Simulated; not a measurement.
# Geometry relaxation, with input and output: Ga3I

Ga3I (P1, 8 atoms in the cell), computed with DFT PBE, scalar-relativistic, plane waves, PAW.

The structure was made by swapping elements on the sites of another compound; it need not be a known phase. The run did not end well. It belongs to a series of runs on one base structure; here: Cu3Au (L1_2) type (Pm-3m, No. 221); cell x2, atoms moved at random (sigma 0.05 Å) and cell strained at random (1.5 %), then relaxed without symmetry.

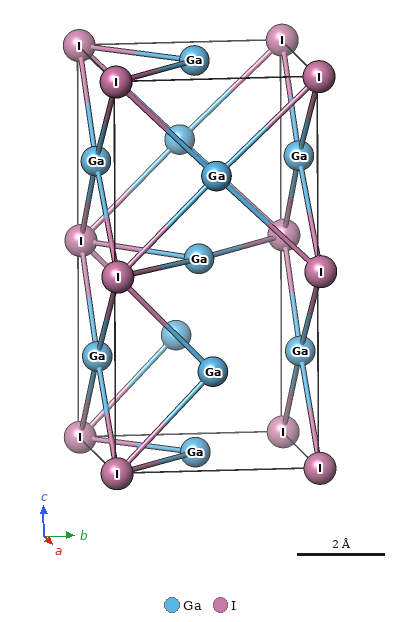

The structure as given in the input (ball-and-stick view of the cell of the calculation, set on other vectors, seen slightly off an axis).

**Input file**
```yaml
crystal:
  lattice:
    - [-0.0162277754, 4.7917008011, -0.0029881722]
    - [-0.0321850344, -0.0029881722, 4.7354190982]
    - [9.2246017003, -0.0324555508, -0.0643700689]
  atoms:
    - { symbol: Ga, position: [0.5152948318, 0.4981585486, -0.0007226832] }
    - { symbol: Ga, position: [0.4971651701, 0.486025704, 0.5047319195] }
    - { symbol: Ga, position: [0.0009515751, 0.5006734317, 0.2496661777] }
    - { symbol: Ga, position: [-0.0024391158, 0.4957608552, 0.7479844628] }
    - { symbol: Ga, position: [0.4936571497, 0.0238575833, 0.2505608892] }
    - { symbol: Ga, position: [0.516282026, 0.0083686142, 0.748153887] }
    - { symbol: I, position: [-0.0113862091, -0.0180623048, 0.4976810589] }
    - { symbol: I, position: [-0.0095254278, 0.0052175678, 1.0019442881] }
basis:
  ecutwfc: 420
kpoints:
  mp_grid: { grid: [6, 6, 4] }
hamiltonian:
  xc: pbe
scf:
  occupations: { method: gaussian, width: 0.1 }
output:
  forces: true
  stress: true
  eigenvalues: true
relax:
  adjacent_minimum: "off"
  f_tol: 0.015
  max_steps: 120
  cell: { stress_tol: 0.15 }
```

Run on 1 thread of Arm Neoverse V2, 112 GiB of memory available, shared host.

Run as:
```bash
dft run input.yaml --threads 1 --pin off --max-ram 2560MiB --backend cpu --events-out ev --progress --plain --runs-dir out
```

**Log**
```
Engine: dft, aarch64-unknown-linux-gnu
Pseudopotentials: kind: paw
Pseudopotential: Ga, paw, valence charge 13, recommended cutoff 420 eV (normal), Ga.paw
Pseudopotential: I, paw, valence charge 17, recommended cutoff 420 eV (normal), I.paw
Functional definition: PBE
  parameter kappa = 0.804
  parameter beta = 0.06672455060314922
  exchange = pbe_x(kappa = kappa, mu = beta*pi^2/3)
  correlation = pbe_c(beta = beta)
Crystal: 8 atoms, lattice volume = 209.300 Å³
Basis set: ecut = 420 eV, 4085 PW (Γ), exchange–correlation on 72×64×128 points (8 copies of the dense FFT grid, shifted against one another)
Bands: 68, of which v1, the nominal top of the filled ones, is band 56 counted from 1 (55 counted from 0)
Symmetry: 1 space group operations
Space group: P1 (ITA 1), of the structure as read, at distance tolerance 5.9e-5 Å
k-points: 76 of 144 (time reversal used)
Non-local potential: Ga, projectors of the file, l = 0: 2, l = 1: 2, l = 2: 3, l = 3: 1
Non-local potential: I, projectors of the file, l = 0: 2, l = 1: 2, l = 2: 2, l = 3: 2
PAW form: soft (Blöchl's): semilocal exchange-correlation on the pseudo side does not see the compensation charge
PAW one-centre angular grid: Ga, 590 points (default); XC on 64 Gauss nodes
PAW one-centre angular grid: I, 590 points (default); XC on 64 Gauss nodes
Initial density: superposition of atomic densities (neutral atoms: chi_scale 0, normalization atom), corrected by the library's trained network
Initial wavefunctions: pseudopotential atomic-orbital guess
Functional: x = pbe(κ = 0.804, μ = 0.2195149727645171), c = pbe(β = 0.06672455060314922)
SCF iter   1: F=—  HF=-37722.688986 eV  |F-HF|=—  |Δ(HF+E_count)|=         —  Δρ=1.60e-3  dr2=1.27e-2  ethr=1.77e-3  ⟨swp⟩=8.2  Hψ=21167  notcnv=0  defer=5
preconditioner: auto → Kerker (q_TF=auto, 2.458 Å⁻¹)  [metal: Δε(μ)=0.006 eV  Ē_g=14.076 eV  σ=0.100 eV  W_gap=0.04  n_scr=54 (ndim 8)  ℏωp=24.6 eV  f_vac=0.000  D(μ)=5.00/eV (n_scr^D=38)]
SCF iter   2: F=—  HF=-37722.684237 eV  |F-HF|=—  |Δ(HF+E_count)|=   4.75e-3  Δρ=1.10e-3  dr2=6.17e-3  ethr=1.14e-5  ⟨swp⟩=2.8  Hψ=10309  notcnv=0  defer=8
SCF iter   3: F=—  HF=-37722.684205 eV  |F-HF|=—  |Δ(HF+E_count)|=   3.14e-5  Δρ=8.51e-4  dr2=1.05e-3  ethr=5.51e-6  ⟨swp⟩=2.0  Hψ=8373  notcnv=0  defer=8
SCF iter   4: F=—  HF=-37722.683222 eV  |F-HF|=—  |Δ(HF+E_count)|=   9.84e-4  Δρ=3.22e-4  dr2=2.03e-4  ethr=9.40e-7  ⟨swp⟩=2.0  Hψ=8362  notcnv=0  defer=8
SCF iter   5: F=—  HF=-37722.683161 eV  |F-HF|=—  |Δ(HF+E_count)|=   6.07e-5  Δρ=1.13e-4  dr2=4.11e-5  ethr=1.82e-7  ⟨swp⟩=2.0  Hψ=8906  notcnv=0  defer=8
SCF iter   6: F=—  HF=-37722.683205 eV  |F-HF|=—  |Δ(HF+E_count)|=   4.39e-5  Δρ=5.04e-5  dr2=4.21e-6  ethr=3.67e-8  ⟨swp⟩=2.0  Hψ=8302  notcnv=0  defer=8
SCF iter   7: F=—  HF=-37722.683204 eV  |F-HF|=—  |Δ(HF+E_count)|=   1.26e-6  Δρ=2.99e-5  dr2=1.16e-6  ethr=3.76e-9  ⟨swp⟩=2.0  Hψ=8393  notcnv=0  defer=8
SCF iter   8: F=—  HF=-37722.683203 eV  |F-HF|=—  |Δ(HF+E_count)|=   7.11e-7  Δρ=7.42e-6  dr2=1.78e-7  ethr=1.04e-9  ⟨swp⟩=2.0  Hψ=8377  notcnv=0  defer=8
SCF iter   9: F=-37722.683203 eV  HF=-37722.683203 eV  |F-HF|=9.46e-11  |Δ(HF+E_count)|=   2.56e-8  Δρ=2.06e-6  dr2=1.57e-8  ethr=8.93e-11  ⟨swp⟩=10.0  Hψ=24096  notcnv=0
SCF 1 converged in 9 iterations: F = -37722.683203 eV  dr2 = 1.57e-8
  greatest PAW one-centre occupation: 0.999 electrons in one spin orbital (limit 2), on the I atom at site 6 (counted from 0), in its partial waves of l = 2
relax step   1: F+E_penalty+E_count = -37722.68320288 eV  Δ(F+E_penalty+E_count) = +0.000e0 eV  max|allowed force component| = 1.625e-1 eV/Å  Δτ_max = 0.0000 Å  P = +0.482 GPa  Ω = 209.300 Å³  (9 SCF iters, dr2 threshold 1.00e-7 eV, accepted)
Crystal: 8 atoms, lattice volume = 211.874 Å³
Basis set: ecut = 420 eV, 4127 PW (Γ), exchange–correlation on 72×64×128 points (8 copies of the dense FFT grid, shifted against one another)
Initial density: handed on by an earlier stage of this run
Initial wavefunctions: those handed on with the density
iter 1 solved again at ethr=1.88e-5 eV; its pass at ethr=3.10e-3 eV (dr2=2.10e-2 eV) is discarded
SCF iter   1: F=—  HF=-37722.727222 eV  |F-HF|=—  |Δ(HF+E_count)|=         —  Δρ=2.79e-3  dr2=2.12e-2  ethr=1.88e-5  ⟨swp⟩=1.4  Hψ=28823  notcnv=0
preconditioner: auto → Kerker (q_TF=auto, 2.453 Å⁻¹)  [metal: Δε(μ)=0.006 eV  Ē_g=14.052 eV  σ=0.100 eV  W_gap=0.04  n_scr=52 (ndim 8)  ℏωp=24.5 eV  f_vac=0.000  D(μ)=4.89/eV (n_scr^D=36)]
SCF iter   2: F=—  HF=-37722.722254 eV  |F-HF|=—  |Δ(HF+E_count)|=   4.97e-3  Δρ=1.36e-3  dr2=6.72e-3  ethr=1.88e-5  ⟨swp⟩=2.0  Hψ=7155  notcnv=0
SCF iter   3: F=—  HF=-37722.720503 eV  |F-HF|=—  |Δ(HF+E_count)|=   1.75e-3  Δρ=3.02e-4  dr2=5.00e-4  ethr=6.00e-6  ⟨swp⟩=2.0  Hψ=9045  notcnv=0
SCF iter   4: F=—  HF=-37722.720474 eV  |F-HF|=—  |Δ(HF+E_count)|=   2.85e-5  Δρ=1.34e-4  dr2=6.38e-5  ethr=4.46e-7  ⟨swp⟩=2.0  Hψ=8674  notcnv=0
SCF iter   5: F=—  HF=-37722.720460 eV  |F-HF|=—  |Δ(HF+E_count)|=   1.40e-5  Δρ=8.15e-5  dr2=2.02e-5  ethr=5.69e-8  ⟨swp⟩=2.0  Hψ=8660  notcnv=0
SCF iter   6: F=—  HF=-37722.720451 eV  |F-HF|=—  |Δ(HF+E_count)|=   9.68e-6  Δρ=3.40e-5  dr2=2.91e-6  ethr=1.80e-8  ⟨swp⟩=2.0  Hψ=8674  notcnv=0
```

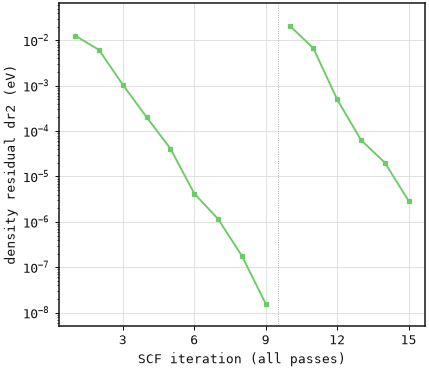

Convergence of the self-consistent field: density residual dr2 against the SCF iteration. Dotted lines part the SCF passes that the log prints in full.

**Outcome**

| quantity | value |
| --- | --- |
| outcome | stopped at the time limit |
| space group (tolerance 0.01 Å) | P1 (1) |
| wall time | 3.8 min |
| peak memory | 0.93 GiB |

The run was cut off by its time limit, so the output is incomplete.
